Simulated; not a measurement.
# ReSe (built on the sites of a database entry of MnS): vibrational entropy S against temperature, fitted and tested on a withheld row

System: ReSe (built on the sites of a database entry of MnS), 1 Re and 1 Se in the cell, space group F-43m. Cell as run: a = 3.897, b = 3.897, c = 3.897 Å, angles 60.0, 60.0, 60.0°, 2 atoms. From the study “Lattice dynamics of ReSe (built on the sites of a database entry of MnS)”.

Method: DFT r2SCAN, scalar-relativistic, plane waves, PAW. Settings shared by all rows: cutoff 500 eV, 12×12×12 k-mesh, 2×2×2 q-mesh, Methfessel-Paxton occupations, smearing width 0.15 eV. The q mesh stands for a supercell only 7.8 Å across, so branches between the solved wavevectors are rough. The phonon runs are without spin polarisation, although the cell has an odd electron count. Spin-orbit coupling is left out, which can matter for the heavy elements here. The starting cell was built on a prototype and not taken from a measurement, so the phase need not exist. These are harmonic frequencies at zero temperature: anharmonic shifts, linewidths and thermal expansion are left out.

Harmonic thermodynamic functions per atom, from the density of states. Interpolated from a 2×2×2 q mesh, rough between the solved points.

Computed values, one withheld:

```
temperature (K)  vibrational entropy S (J/mol-atom/K)
              0                                  0.00
             50                                 10.24
            100                                 18.65
            200                                 31.56
            300                                 40.63
            400                                 47.42
            500                                 52.80
            600                                 57.25
            700                                 61.03
            800                                 64.32
            900                                 67.23
           1000                                     ?
```

Fit the rows given and predict the vibrational entropy S at temperature = 1000 K.

**Law.** At high temperature the harmonic entropy is S = 3R [ln(T/θ₀) + 1] + b/T², with kθ₀ the geometric mean of ħω, so S − 3R ln T is a straight line in 1/T² (3R = 24.943 J/(mol K), T in K). Only rows from 300 K up are used. In symbols, S − 3R ln T = c0 + c1 (10⁴/T²), with vibrational entropy S in J/mol-atom/K.

**Fit.** Least squares on 7 rows: the means are 0.0413953 for 10⁴/T² and -102.205 for S − 3R ln T; the sums about the means are Sxx = 0.00744136 and Sxy = 0.0604971. So c1 = Sxy/Sxx = 8.1298 and c0 = -102.205 − c1 × 0.0413953 = -102.541.

```
temperature (K)    10⁴/T²  S − 3R ln T  computed     fit  computed − fit
            300   0.11111    -101.6417     40.63  40.634          -0.004
            400    0.0625    -102.0275     47.42  47.415           0.005
            500      0.04    -102.2135     52.80  52.798           0.002
            600  0.027778    -102.3112     57.25  57.246           0.004
            700  0.020408    -102.3762     61.03  61.031          -0.001
            800  0.015625    -102.4169     64.32  64.323          -0.003
            900  0.012346    -102.4449     67.23  67.234          -0.004
```

The intercept is 3R (1 − ln θ₀), so θ₀ = exp(1 − c0/3R) = 166 K, or 115 cm⁻¹.

**Prediction.** At temperature = 1000 K, 10⁴/T² = 0.01, the fit gives S − 3R ln T = -102.4597, so the law predicts 69.843 J/mol-atom/K. The computed value is 69.84 J/mol-atom/K, within one unit of its last digit of the prediction. The row lies beyond the fitted rows, so this is an extrapolation.

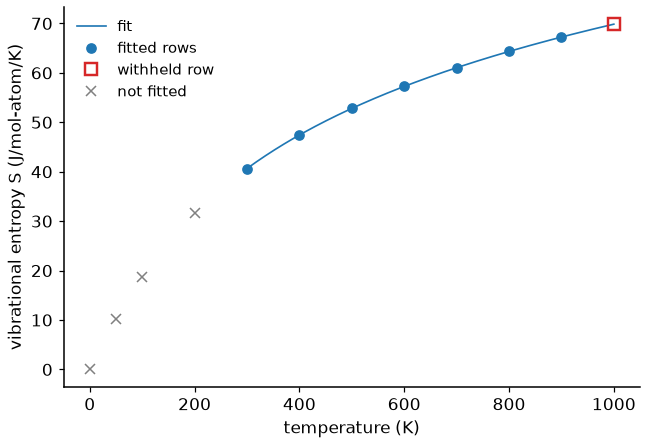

The rows, the fitted law and the withheld row.

Run time: 4.9 min on 4 threads of Arm Neoverse V2, shared host (DFPT phonons, r2SCAN, ReSe, 2 atoms, k-mesh 12×12×12, cutoff 500 eV, q-mesh 2×2×2).

[Logs are printed without paths, hosts, clocks, repeated set-up lines and the standing remarks that a program may print on its own settings, such as how far it seeks lower states.]

[Hosts, paths, dates, database ids (printed as entryN), source tags and the programs' standing remarks are cut or masked in the printed files.]
